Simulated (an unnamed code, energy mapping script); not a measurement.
**NiTe in the NiAs structure: energy mapping under PBEsol+U (6.6 eV)**

How strongly do the moments of NiTe in the NiAs structure couple under PBEsol+U (6.6 eV)? The plan is to run several orders and fit a Heisenberg model.

Calculated with the unnamed code; PBEsol with U = 6.6 eV on Ni d, ortho-atomic projectors; plane waves, U on orthogonalised atomic orbitals unless named otherwise, collinear spin, no spin–orbit coupling.

In doubt: warnings of the run leave room for a lower electronic state (in some of the runs), so energies may not be the lowest and differences between runs may mislead.

## 1. Starting point

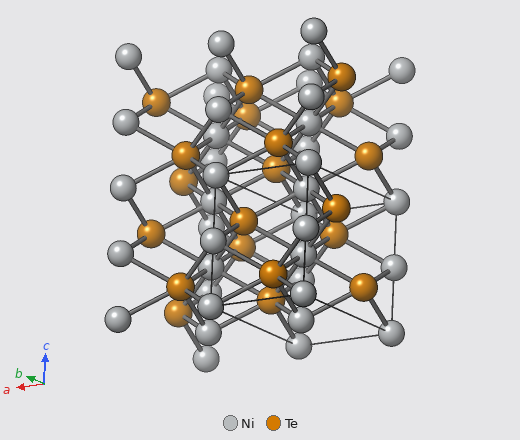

The cell as given, from a free direction (nickel light grey, tellurium orange). 2×1×2 cells are drawn. This picture shows the conventional cell, with its axes. Some periodic images of atoms are drawn too.

This cell was built for the study (NiAs prototype, lattice guessed from radii), not taken from an experiment; the compound need not form in this structure.

The cell was relaxed beforehand in the unnamed code under PBE with U = 6.9 eV on Ni d, ortho-atomic projectors, from parallel moments.

The U corrects the self-interaction that lets semilocal functionals spread d and f electrons too far. Its value here is typed, not computed.

## 2. A first run with parallel moments

One run in the crystal's own cell, under PBEsol with U = 6.6 eV on Ni d, ortho-atomic projectors, shows which elements keep a moment. Transition or f elements with 0.3 μB or more enter the spin model; moments induced on other atoms do not.

Contents of input.yaml:

```yaml
crystal:
  lattice:
    - [4.26583883, 3.1146e-05, 0.086039297]
    - [-2.132946131, 3.658772997, -0.043019562]
    - [0.133359926, 8.45e-07, 5.436415801]
  atoms:
    - { symbol: Ni, position: [0.0, 0.0, 0.0], spin: 2.0 }
    - { symbol: Ni, position: [0.0, 0.0, 0.5], spin: 2.0 }
    - { symbol: Te, position: [0.330800941, 0.661601883, 0.25] }
    - { symbol: Te, position: [0.669199059, 0.338398117, 0.75] }
magnetization:
  spin_polarized: true
kpoints:
  mp_grid: { grid: [7, 7, 5] }
hamiltonian:
  xc: pbesol
  hubbard:
    sites: [{ species: Ni, l: d, u_eff: 6.6 }]
    projectors: ortho-atomic
scf:
  occupations: { method: fermi_dirac, width: 0.05 }
output:
  eigenvalues: true
```

Started as:

```console
$ dft run input.yaml --threads 4 --pin off --max-ram 8192MiB --backend cpu --events-out ev --progress --plain --runs-dir out
```

Numbers of over 12 decimals in the logs are rounded to 6 here.

The log of the run:

```text
Engine: dft, aarch64-unknown-linux-gnu
Pseudopotentials: kind: paw
Pseudopotential: Ni, paw, valence charge 18, recommended cutoff 420 eV (normal), Ni.paw
Pseudopotential: Te, paw, valence charge 16, recommended cutoff 420 eV (normal), Te.paw
Functional definition: PBEsol
  exchange = pbesol_x
  correlation = pbesol_c
Crystal: 4 atoms, lattice volume = 84.809 Å³
Basis set: ecut = 420 eV, 1655 PW (Γ)
Bands: 44, of which v1, the nominal top of the filled ones, is band 34 counted from 1 (33 counted from 0)
Symmetry: 4 space group operations
Space group: C2/c (ITA 15), of the structure as read, at distance tolerance 4.4e-5 Å
Magnetic group: BNS 15.85 (UNI 92), of the structure as read, at distance tolerance 4.4e-5 Å
k-points: 72 of 245
Non-local potential: Ni, projectors of the file, l = 0: 3, l = 1: 2, l = 2: 3, l = 3: 1
Non-local potential: Te, projectors of the file, l = 0: 2, l = 1: 2, l = 2: 2, l = 3: 2
PAW form: soft (Blöchl's): semilocal exchange-correlation on the pseudo side does not see the compensation charge
PAW frozen core: Ni, regenerated for the run's functional, and the local potential with it (the file was generated under x = pbe(κ = 0.804, μ = 0.219515), c = pbe(β = 0.066725))
PAW frozen core: Te, regenerated for the run's functional, and the local potential with it (the file was generated under x = pbe(κ = 0.804, μ = 0.219515), c = pbe(β = 0.066725))
PAW one-centre angular grid: Ni, 590 points (default); XC on 64 Gauss nodes
PAW one-centre angular grid: Te, 590 points (default); XC on 64 Gauss nodes
Initial density: superposition of atomic densities (chi_scale 0.1, normalization cell)
Starting moments: Σ|m| = 4 μB on 2 of 4 sites
Initial wavefunctions: pseudopotential atomic-orbital guess
Functional: x = pbesol(κ = 0.804, μ = 0.123457), c = pbesol(β = 0.046)
SCF iter   1: F=—  HF=-25409.445633 eV  |F-HF|=—  |Δ(HF+E_count)|=         —  Δρ=2.17e-1 (↑2.49e-2 ↓2.17e-1)  dr2=3.42e1  dr2_m=1.01e1  M=0.603 μB ∫|m|=0.746 μB  β_m=0.30  ethr=3.10e-3  ⟨swp⟩=7.7  Hψ=25427  notcnv=0  defer=23
preconditioner: auto → Kerker (q_TF=auto, 2.630 Å⁻¹)  [metal: Δε(μ)=0.013 eV  Ē_g=10.805 eV  σ=0.050 eV  W_gap=0.07  n_scr=22 (ndim 8)  ℏωp=22.8 eV  f_vac=0.004  D(μ)=1.56/eV (n_scr^D=8)]
spin=Collinear: Kerker preconditioning applied to the charge; magnetization (m = ρ↑ − ρ↓) channel mixes plain (no charge-response kernel on spin).
SCF iter   2: F=—  HF=-25407.488412 eV  |F-HF|=—  |Δ(HF+E_count)|=    1.96e0  Δρ=6.32e-2 (↑5.76e-2 ↓6.32e-2)  dr2=2.55e0  dr2_m=2.57e0  M=1.056 μB ∫|m|=1.327 μB  β_m=0.30  ethr=3.10e-3  ⟨swp⟩=3.6  Hψ=14613  notcnv=0  defer=357
[...]
an SCF along what the orbitals of the run's state read of its open shells (or to have them read: on a GPU, or by another smearing), with 2 of the crystal's symmetry operations given up (123 k-points in place of 72), reached no lower state that the run goes on to. This is no proof of a minimum
Symmetry: 1 space group operations
k-points: 123 of 245 (time reversal used)
[...]
spin=Collinear: Kerker preconditioning applied to the charge; magnetization (m = ρ↑ − ρ↓) channel mixes plain (no charge-response kernel on spin).
[...]
SCF 4 converged in 50 iterations: F = -25408.747693 eV  dr2 = 4.08e-8
an SCF from ferromagnetic starting moments (2.00, 2.00, 0.00, 0.00 Bohr magnetons, atom by atom) closed no lower than the state that the run had reached (+0.00 meV in free energy), which stands; the SCF set out from the atoms and, under a Hubbard term, can stand on another filling of the shells than the run's state, so that by this SCF it is not known whether that order lies lower
SCF converged after 2 iterations
Stability not told: the SCF's own minimisation came to no verdict on its close; the lowest value that the minimisation read is 4.7e-2 (residual 9.0e-4): no lower mode is shown, and none is ruled out
Magnetization: 1.6816 μB (34.8408 up, 33.1592 down)
Absolute magnetization: 2.1027 μB (∫|ρ↑−ρ↓|, with the PAW one-centre terms)
Spin contamination: 0.2748 ħ² per cell (⟨S²⟩ above its minimum at these occupations)
Per-site moments (μB) at R_I (Å): [(0.930853, 1.121598), (0.930853, 1.121598), (-0.059701, 1.142653), (-0.059701, 1.142653)]
Free energy (F): -25408.747694 eV
Harris-Foulkes:  -25408.747694 eV  (|F-HF|=9.20e-10)
Internal energy: -25408.730501 eV  (E = F + TS)
E sigma→0 (E₀):  -25408.739097 eV
Entropy (-TS):   -0.017192 eV (-4.298 meV/atom)
Fermi energy:    11.743037 eV
--- Per-component energies (eV) ---
  E_band       = -1249.919108
  E_kinetic    = 925.730958
  E_local      = -11074.857035  (includes V_loc(G=0)·N_el)
  E_nonlocal   = 684.964488
  E_hartree    = 5266.151857
  E_xc         = -410.687953
  E_vxc        = -420.361728  (∫ρ·V_xc dr)
  E_hubbard    = 2.215102  (on-site DFT+U / exact-exchange correction)
  E_vhub       = -53.915951  (the Hubbard potential's part of the band-sum identity)
  E_paw        = -12380.085979  (= ΣΔE_a)
  E_vpaw       = -1843.787306  (= ΣTr[D̂ρ^β])
  E_aug_tail   = 0.000561  (compensation charges beyond the density's cutoff)
  E_ewald      = -8423.306709
  E_core_change = 1.144208  (= ΣΔE_core)
  E_smearing   = -0.017192  (= −TS)
  E_closure    = -0.000000  (closes the sum)
  Σ components = -25408.747694   (vs F -25408.747694, Δ=0.00e0)
--- Band table (eV; the first three rows and the last of 144) ---
  k-point 0 ↑: bands = [... 30 lower, 9.2567, 10.8555, 10.9263, 11.6804, 11.8970, 13.0566, 13.8100, 13.8756, ... 6 higher]
  k-point 1 ↑: bands = [... 30 lower, 9.1434, 11.0018, 11.0380, 11.7273, 11.9007, 11.9348, 14.2225, 14.5564, ... 6 higher]
  k-point 2 ↑: bands = [... 30 lower, 9.2814, 10.3857, 11.2080, 11.2090, 11.8571, 11.9432, 14.9213, 15.0900, ... 6 higher]
  k-point 71 ↓: bands = [... 30 lower, 9.5707, 10.5006, 10.9649, 11.4401, 14.2193, 14.7118, 15.3965, 15.7660, ... 6 higher]
Occupation matrices written to <dir>
```

Run time: 6.4 min. Hardware: 4 threads of Arm Neoverse V1, shared host; peak memory 2.5 GiB; 25 min of CPU time.

Spin moment in the sphere by atom:

| atom | spin moment in the sphere (μB) |
| --- | --- |
| Ni1 | 0.931 |
| Ni2 | 0.931 |
| Te3 | -0.060 |
| Te4 | -0.060 |

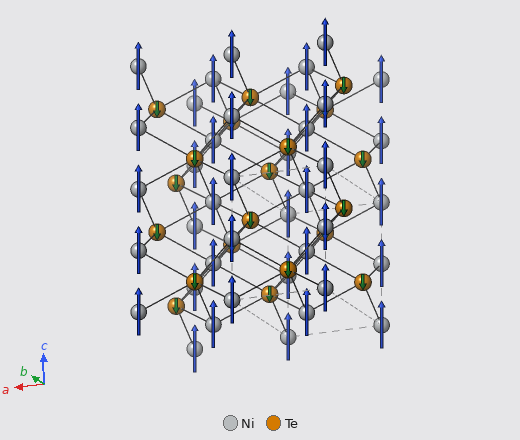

Spin moment in the sphere as arrows, the longest 0.931 μB. Up and down stand for the sign. Arrows give size and sign along the axis of quantisation, drawn up and down the page. Each arrow also spans its atom, so small moments look longer than they are. The two directions have two colours. 2×1×2 conventional cells are drawn. Some periodic images of atoms are drawn too.

The run ends ferromagnetic; Ni carries the moments.

## 3. One set of occupation matrices for all orders

A corrected shell can settle in several orbital fillings. One parallel run, with an occupation width a fifth wider than the orders use, therefore is to supply the occupation matrices.

Changes to input.yaml since step 2:

```diff
@@ -13,3 +13,3 @@
 kpoints:
-  mp_grid: { grid: [7, 7, 5] }
+  mp_grid: { grid: [10, 10, 7] }
 hamiltonian:
@@ -20,3 +20,3 @@
 scf:
-  occupations: { method: fermi_dirac, width: 0.05 }
+  occupations: { method: fermi_dirac, width: 0.036 }
 output:
```

The log of the run:

```text
Engine: dft, aarch64-unknown-linux-gnu
Pseudopotentials: kind: paw
Pseudopotential: Ni, paw, valence charge 18, recommended cutoff 420 eV (normal), Ni.paw
Pseudopotential: Te, paw, valence charge 16, recommended cutoff 420 eV (normal), Te.paw
Functional definition: PBEsol
  exchange = pbesol_x
  correlation = pbesol_c
Crystal: 4 atoms, lattice volume = 84.809 Å³
Basis set: ecut = 420 eV, 1655 PW (Γ)
Bands: 44, of which v1, the nominal top of the filled ones, is band 34 counted from 1 (33 counted from 0)
Symmetry: 4 space group operations
Space group: C2/c (ITA 15), of the structure as read, at distance tolerance 4.4e-5 Å
Magnetic group: BNS 15.85 (UNI 92), of the structure as read, at distance tolerance 4.4e-5 Å
k-points: 196 of 700
Non-local potential: Ni, projectors of the file, l = 0: 3, l = 1: 2, l = 2: 3, l = 3: 1
Non-local potential: Te, projectors of the file, l = 0: 2, l = 1: 2, l = 2: 2, l = 3: 2
PAW form: soft (Blöchl's): semilocal exchange-correlation on the pseudo side does not see the compensation charge
PAW frozen core: Ni, regenerated for the run's functional, and the local potential with it (the file was generated under x = pbe(κ = 0.804, μ = 0.219515), c = pbe(β = 0.066725))
PAW frozen core: Te, regenerated for the run's functional, and the local potential with it (the file was generated under x = pbe(κ = 0.804, μ = 0.219515), c = pbe(β = 0.066725))
PAW one-centre angular grid: Ni, 590 points (default); XC on 64 Gauss nodes
PAW one-centre angular grid: Te, 590 points (default); XC on 64 Gauss nodes
Initial density: superposition of atomic densities (chi_scale 0.1, normalization cell)
Starting moments: Σ|m| = 4 μB on 2 of 4 sites
Initial wavefunctions: pseudopotential atomic-orbital guess
Functional: x = pbesol(κ = 0.804, μ = 0.123457), c = pbesol(β = 0.046)
SCF iter   1: F=—  HF=-25409.433935 eV  |F-HF|=—  |Δ(HF+E_count)|=         —  Δρ=2.18e-1 (↑2.54e-2 ↓2.18e-1)  dr2=3.44e1  dr2_m=1.02e1  M=0.549 μB ∫|m|=0.720 μB  β_m=0.30  ethr=3.10e-3  ⟨swp⟩=7.7  Hψ=69025  notcnv=0  defer=38
preconditioner: auto → Kerker (q_TF=auto, 2.630 Å⁻¹)  [metal: Δε(μ)=0.004 eV  Ē_g=10.806 eV  σ=0.036 eV  W_gap=0.03  n_scr=22 (ndim 8)  ℏωp=22.8 eV  f_vac=0.004  D(μ)=1.98/eV (n_scr^D=12)]
spin=Collinear: Kerker preconditioning applied to the charge; magnetization (m = ρ↑ − ρ↓) channel mixes plain (no charge-response kernel on spin).
SCF iter   2: F=—  HF=-25407.481380 eV  |F-HF|=—  |Δ(HF+E_count)|=    1.95e0  Δρ=6.22e-2 (↑5.74e-2 ↓6.22e-2)  dr2=2.49e0  dr2_m=2.52e0  M=1.109 μB ∫|m|=1.334 μB  β_m=0.30  ethr=3.10e-3  ⟨swp⟩=3.6  Hψ=39483  notcnv=0  defer=1156
SCF iter   3: F=—  HF=-25407.596611 eV  |F-HF|=—  |Δ(HF+E_count)|=   1.15e-1  Δρ=6.62e-2 (↑3.71e-2 ↓6.62e-2)  dr2=2.89e0  dr2_m=1.93e0  M=0.858 μB ∫|m|=1.085 μB  β_m=0.30  ethr=3.10e-3  ⟨swp⟩=2.4  Hψ=24821  notcnv=0  defer=1116
SCF iter   4: F=—  HF=-25408.394634 eV  |F-HF|=—  |Δ(HF+E_count)|=   7.98e-1  Δρ=8.16e-2 (↑5.83e-2 ↓8.16e-2)  dr2=1.42e1  dr2_m=1.89e-1  M=2.325 μB ∫|m|=2.393 μB  β_m=1.00  ethr=3.10e-3  ⟨swp⟩=3.5  Hψ=29402  notcnv=0  defer=1096
SCF iter   5: F=—  HF=-25407.372321 eV  |F-HF|=—  |Δ(HF+E_count)|=    1.02e0  Δρ=3.82e-2 (↑2.89e-2 ↓3.82e-2)  dr2=1.73e-1  dr2_m=8.52e-1  M=1.321 μB ∫|m|=1.476 μB  β_m=0.30  ethr=3.10e-3  ⟨swp⟩=3.0  Hψ=29872  notcnv=0  defer=1005
SCF iter   6: F=—  HF=-25407.545371 eV  |F-HF|=—  |Δ(HF+E_count)|=   1.73e-1  Δρ=2.37e-2 (↑2.02e-2 ↓2.37e-2)  dr2=1.49e-2  dr2_m=3.70e-1  M=1.380 μB ∫|m|=1.509 μB  β_m=0.30  ethr=2.55e-4  ⟨swp⟩=2.0  Hψ=23767  notcnv=0  defer=1044
SCF iter   7: F=—  HF=-25407.631585 eV  |F-HF|=—  |Δ(HF+E_count)|=   8.62e-2  Δρ=2.06e-2 (↑1.36e-2 ↓2.06e-2)  dr2=2.60e-2  dr2_m=2.25e-1  M=1.344 μB ∫|m|=1.464 μB  β_m=0.30  ethr=2.19e-5  ⟨swp⟩=2.0  Hψ=30960  notcnv=0  defer=1044
SCF iter   8: F=—  HF=-25407.717881 eV  |F-HF|=—  |Δ(HF+E_count)|=   8.63e-2  Δρ=1.67e-2 (↑1.04e-2 ↓1.67e-2)  dr2=2.58e-2  dr2_m=1.41e-1  M=1.320 μB ∫|m|=1.434 μB  β_m=0.30  ethr=2.19e-5  ⟨swp⟩=2.0  Hψ=29917  notcnv=0  defer=1044
Mixer restart at iter 8: flushing history
spin-set hold released at iteration 8 (site moments contracting): the magnetisation degrees of freedom join the quasi-Newton model from the next iteration; the mixer history was flushed
SCF iter   9: F=—  HF=-25407.769155 eV  |F-HF|=—  |Δ(HF+E_count)|=   5.13e-2  Δρ=1.17e-2 (↑8.11e-3 ↓1.17e-2)  dr2=8.71e-3  dr2_m=6.86e-2  M=1.369 μB ∫|m|=1.475 μB  β_m=0.65  ethr=2.19e-5  ⟨swp⟩=2.0  Hψ=22220  notcnv=0  defer=1027
[...]
SCF iter  42: F=—  HF=-25408.701923 eV  |F-HF|=—  |Δ(HF+E_count)|=   7.76e-7  Δρ=1.60e-5 (↑1.37e-5 ↓1.60e-5)  dr2=4.12e-7  dr2_m=7.46e-9  M=1.583 μB ∫|m|=2.100 μB  β_m=0.90  ethr=2.09e-9  ⟨swp⟩=2.0  Hψ=29365  notcnv=0  defer=1226
SCF iter  43: F=-25408.701923 eV  HF=-25408.701923 eV  |F-HF|=3.69e-9  |Δ(HF+E_count)|=   1.86e-7  Δρ=2.56e-6 (↑9.23e-7 ↓2.56e-6)  dr2=4.28e-9  dr2_m=1.26e-9  M=1.583 μB ∫|m|=2.100 μB  ethr=1.47e-10  ⟨swp⟩=9.1  Hψ=76381  notcnv=0
SCF 1 converged in 43 iterations: F = -25408.701923 eV  dr2 = 4.28e-9
[...]
Symmetry: 2 space group operations
k-points: 352 of 700
[...]
Starting moments: Σ|m| = 4 μB on 2 of 4 sites; this step starts from the density that it was given
[...]
spin=Collinear: Kerker preconditioning applied to the charge; magnetization (m = ρ↑ − ρ↓) channel mixes plain (no charge-response kernel on spin).
[...]
an SCF along what the orbitals of the run's state read of its open shells (or to have them read: on a GPU, or by another smearing), with 2 of the crystal's symmetry operations given up (352 k-points in place of 196), reached no lower state that the run goes on to. This is no proof of a minimum
[...]
spin=Collinear: Kerker preconditioning applied to the charge; magnetization (m = ρ↑ − ρ↓) channel mixes plain (no charge-response kernel on spin).
[...]
```

The job ended after 6.8 min (4 threads; peak memory 6.6 GiB).

The run was stopped unfinished when the time set aside for it ran out, so what it printed is not taken as a result.

No matrices came of it, so the orders below start without them.

(Continued in part 2 of 2.)

[Logs and program files are shortened in this print: banners, set-up blocks, solver, clock and traceback lines can be left out without a mark of their own.]

[Logs are printed without paths, hosts, clocks, repeated set-up lines and the standing remarks that a program may print on its own settings, such as how far it seeks lower states.]

[Hosts, paths, dates, database ids (printed as entryN), source tags and the programs' standing remarks are cut or masked in the printed files.]

[Where a cell is said to come from a database of computed structures, the database is the Materials Project.]
